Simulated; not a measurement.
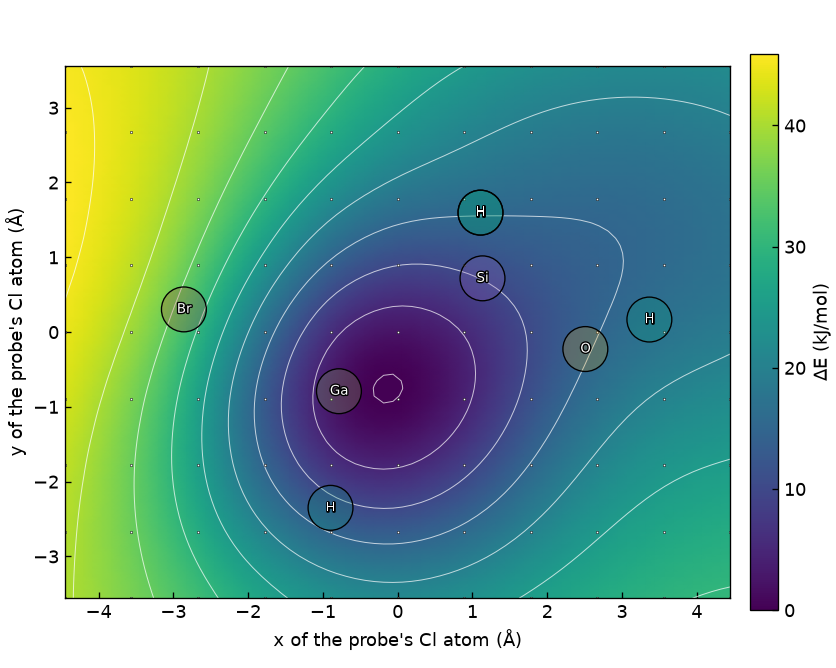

Energy landscape of BrGaH₄OSi (SMILES O[SiH2][GaH][Br]) with the probe Cl-. The probe is moved over a plane parallel to the molecule's main plane, 4.30 Å above it. First axis: x of the probe's Cl atom. Second axis: y of the probe's Cl atom. Nothing is relaxed (molecule and probe rigid). Grid: 11 × 9 points. All energies are given in kJ/mol relative to the lowest grid point. These are results of RHF/def2-SVPD, not measurements.

Drawn: a smooth colour map with a few white contour lines, dots at the grid points, labelled circles for the molecule's atoms, projected on the plane. Between grid points the surface is interpolated. 

### What does the map say about the system?

The lowest grid point is at x of the probe's Cl atom = 0.00 Å, y of the probe's Cl atom = −0.89 Å. It is the only kind of minimum in the scanned range. The highest grid point, x of the probe's Cl atom = −4.45 Å, y of the probe's Cl atom = 1.78 Å, lies 45.9 kJ/mol above the lowest. Fitted over the points near the minimum, the curvatures are about 0.091 and 0.12 eV/Å² along the soft and the stiff direction.

The whole map (99 points run) took 29 min on 1 thread of Arm Neoverse V2, with other jobs on the host.
